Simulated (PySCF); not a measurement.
# C3H8AlF3S: NMR shielding calculation

The run: NMR shielding calculation of C3H8AlF3S. Method and program: GIAO KT3/pcSseg-1 NMR shielding, non-relativistic, gas phase (PySCF 2.14.0).

The geometry comes from this level: GFN2-xTB. Figures and captions count atoms from 1; the log counts them from 0 in places.

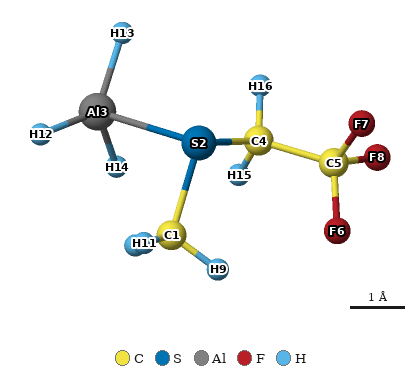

*The input geometry (ball-and-stick view, seen at a tilt; atoms are numbered from 1 in the order of the input). Sticks mark near contacts.*

Bond lengths as drawn: Al–H 1.56 to 1.58 Å, Al–S 2.47 Å, C–C 1.52 Å, C–F 1.33 to 1.34 Å, C–H 1.08 to 1.09 Å and C–S 1.81 to 1.82 Å.

**Input file**
```
{"job": {"kind": "nmr", "xc": "KT3", "basis": "pcSseg-1", "pop": true}, "charge": 0, "multiplicity": 1}
C      0.510358     1.697023     0.345692
S      0.131644     0.084557     1.074133
Al     2.297419    -0.815389     0.302357
C     -0.725833    -0.755945    -0.294718
C     -2.204619    -0.421410    -0.337677
F     -2.430872     0.877709    -0.584766
F     -2.839337    -0.714352     0.798233
F     -2.820349    -1.102670    -1.315402
H     -0.384232     2.123710    -0.094802
H      1.308506     1.589672    -0.392758
H      0.850031     2.323512     1.165206
H      3.137962     0.186330     1.157674
H      1.978770    -2.278345     0.759383
H      2.067723    -0.464163    -1.220716
H     -0.266185    -0.491427    -1.248946
H     -0.618585    -1.829868    -0.124303
```

The first line tells a small driver script what to run in PySCF; the rest is the geometry in Å.

Machine: 1 CPU thread, shared host.

Launched with:
```bash
OMP_NUM_THREADS=1 python <driver script> task.json out
```

**What the program printed**
```
coarse grid: 14728 points
cycle   1  E = -1069.1366587655  dE =  8.145e-01  |g| = 1.101e+00  |ddm| = 3.504e+00
cycle   2  E = -1068.7174048294  dE =  4.193e-01  |g| = 1.991e+00  |ddm| = 1.715e+00
cycle   3  E = -1069.3310411682  dE = -6.136e-01  |g| = 1.314e-01  |ddm| = 1.148e+00
cycle   4  E = -1069.3339976229  dE = -2.956e-03  |g| = 7.896e-02  |ddm| = 1.915e-01
cycle   5  E = -1069.3355254026  dE = -1.528e-03  |g| = 1.768e-02  |ddm| = 8.991e-02
cycle   6  E = -1069.3356025172  dE = -7.711e-05  |g| = 4.258e-03  |ddm| = 2.300e-02
cycle   7  E = -1069.3356073144  dE = -4.797e-06  |g| = 1.135e-03  |ddm| = 5.705e-03
final grid: 135048 points
cycle   8  E = -1069.5012639333  dE = -2.640e-04  |g| = 3.895e-02  |ddm| = 5.932e-02
cycle   9  E = -1069.5008913891  dE =  3.725e-04  |g| = 6.240e-02  |ddm| = 5.311e-02
cycle  10  E = -1069.5014572787  dE = -5.659e-04  |g| = 5.148e-03  |ddm| = 3.553e-02
cycle  11  E = -1069.5014620254  dE = -4.747e-06  |g| = 1.504e-03  |ddm| = 5.608e-03
cycle  12  E = -1069.5014625739  dE = -5.485e-07  |g| = 3.337e-04  |ddm| = 1.852e-03
cycle  13  E = -1069.5014626018  dE = -2.789e-08  |g| = 7.526e-05  |ddm| = 3.847e-04
cycle  14  E = -1069.5014626029  dE = -1.127e-09  |g| = 2.172e-05  |ddm| = 8.214e-05
cycle  15  E = -1069.5014626030  dE = -1.055e-10  |g| = 7.709e-06  |ddm| = 2.744e-05
```

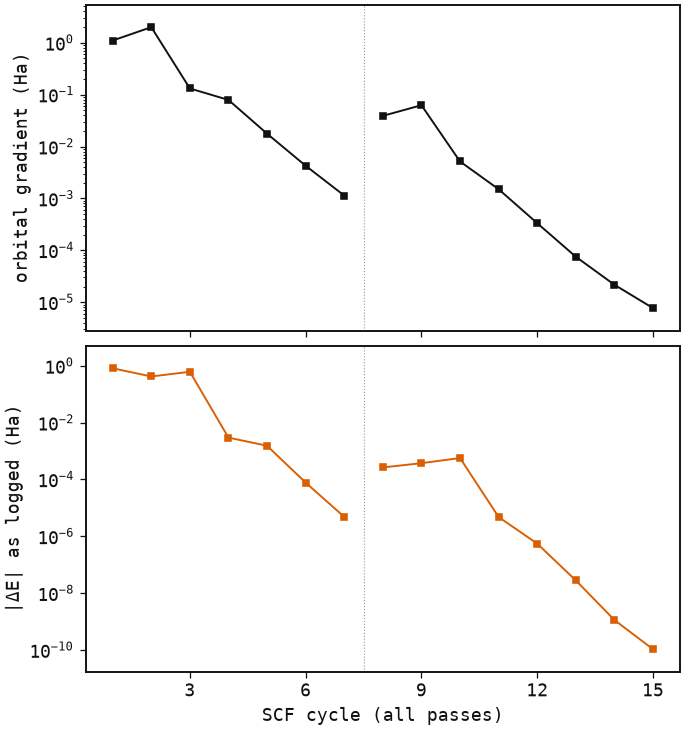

*Convergence of the self-consistent field: orbital gradient and size of the energy change against the SCF cycle. The dotted line marks the change from a coarse to the final integration grid.*

The first 7 cycles use a coarse grid, the final grid takes over at cycle 8, and the field converges after 15 cycles in all.

```
converged SCF energy = -1069.5014626030

GIAO shielding tensors (ppm)
atom      isotropic    diamagn.    paramagn.     s11        s22        s33       span
  0 C      157.351     253.303     -95.952    139.050    146.865    186.138     47.088
  1 S      581.832    1061.471    -479.640    427.039    570.675    747.781    320.742
  2 Al     419.545     797.191    -377.646    395.445    416.531    446.659     51.214
  3 C      137.326     257.200    -119.873    116.032    134.397    161.551     45.519
  4 C       53.115     244.824    -191.708     51.207     52.026     56.113      4.906
  5 F      247.794     476.713    -228.919    168.971    239.213    335.198    166.227
  6 F      246.220     473.670    -227.451    166.128    242.506    330.026    163.898
  7 F      235.549     471.360    -235.811    151.350    225.906    329.389    178.039
  8 H       28.981      31.682      -2.701     22.620     29.049     35.274     12.654
  9 H       28.815      31.678      -2.863     23.751     28.288     34.407     10.655
 10 H       29.431      30.225      -0.794     25.032     25.912     37.350     12.318
 11 H       27.687      29.801      -2.114     24.077     26.483     32.499      8.423
 12 H       27.569      29.864      -2.294     23.736     26.367     32.604      8.869
 13 H       27.997      30.846      -2.849     24.693     28.213     31.086      6.393
 14 H       28.440      33.525      -5.085     23.527     29.625     32.168      8.642
 15 H       28.350      31.782      -3.432     22.941     28.902     33.207     10.267
```

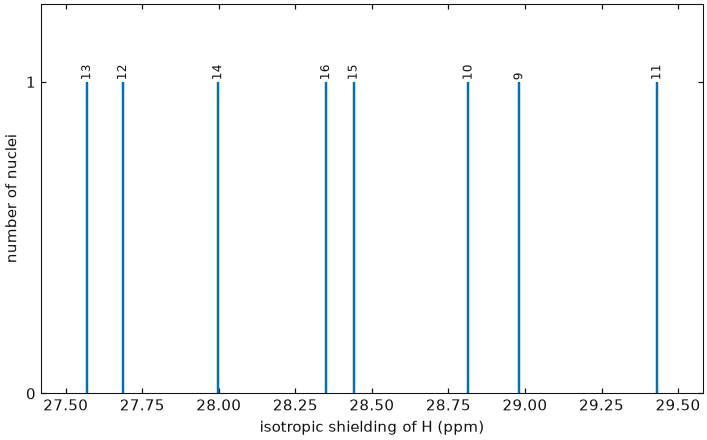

*Isotropic shieldings of the hydrogen nuclei in this fixed geometry, labelled by atom number; shielding grows to the right, so chemical shift grows to the left.*

The least shielded is H13 (27.6 ppm), the most shielded H11 (29.4 ppm).

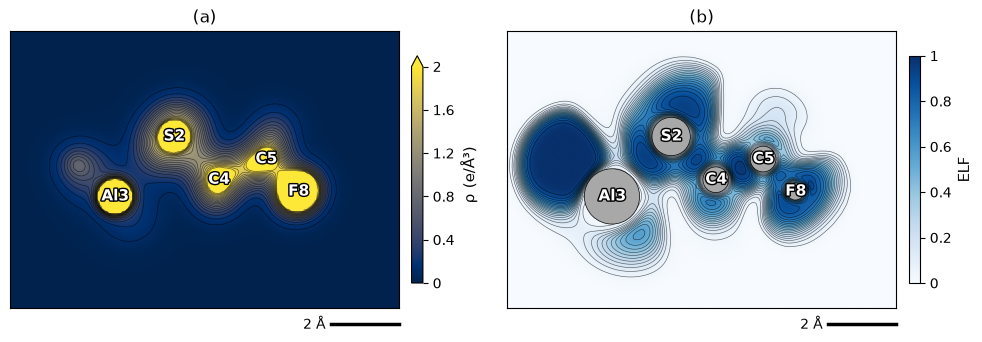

*(a) total electron density; (b) electron localisation function on the plane of atoms Al3, S2 and C4. Grey discs, where drawn, cover atomic cores.*

C–F (1.34 Å): ρ is about 2.4 e/Å³ halfway; the ELF peaks at about 0.85 between the atoms, which marks a shared but strongly polarised pair. C–S (1.82 Å): ρ at the midpoint is about 1.2 e/Å³; the ELF peaks at about 0.90 between the atoms (a covalent bond).

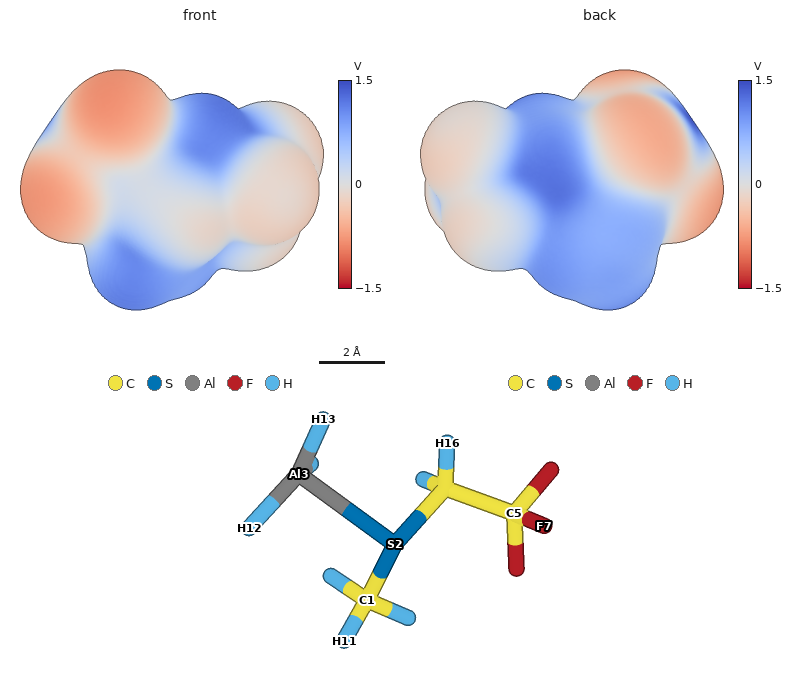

*The molecular electrostatic potential painted on the density surface at 0.001 e/bohr³, seen at a tilt and from behind; the colour scale runs from red (negative) to blue (positive). The bare structure is drawn below in the same view.*

A positive charge is drawn to the negative regions and a negative charge to the positive ones. Its dipole moment is 1.93 D.

**Results in brief**

| quantity | value |
| --- | --- |
| outcome | converged |
| total energy | −1069.501463 hartree |
| HOMO | −6.77 eV |
| LUMO | −1.20 eV |
| dipole moment | 1.93 D |
| isotropic shielding, C | 53.1 to 157.4 ppm |
| isotropic shielding, S | 581.8 ppm |
| isotropic shielding, Al | 419.5 ppm |
| isotropic shielding, F | 235.5 to 247.8 ppm |
| isotropic shielding, H | 27.6 to 29.4 ppm |
| wall time | 40 s |
| peak memory | 0.71 GiB |

**Notes**

Settings chosen away from the usual ones: KT3/pcSseg-1.

Hardware: one thread of Arm Neoverse V2. The machine was shared with other jobs.
